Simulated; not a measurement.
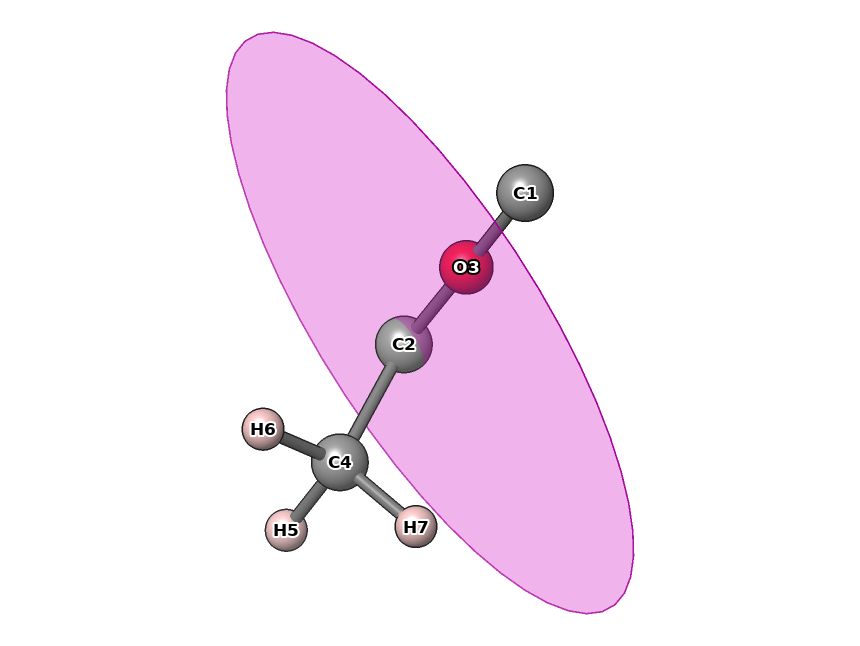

A disc through the centre of mass is drawn in. Atoms fade into the background with distance from the viewer. The species has charge −1 and is a spin singlet. The computed structure is the end point of a PBE0-D4/def2-TZVPD optimisation. No frequency run is at hand to confirm it as a minimum.

### Is the plane of the disc a mirror plane of the structure?

No. The point group is Cs, with 1 mirror plane, and this plane isn't one of its mirror planes.

A run of the PBE0-D4/def2-TZVPD calculation behind this (7 atoms in its input) took 26 s of wall time on 2 threads of Arm Neoverse V1. The host was shared, and the program was a development build.
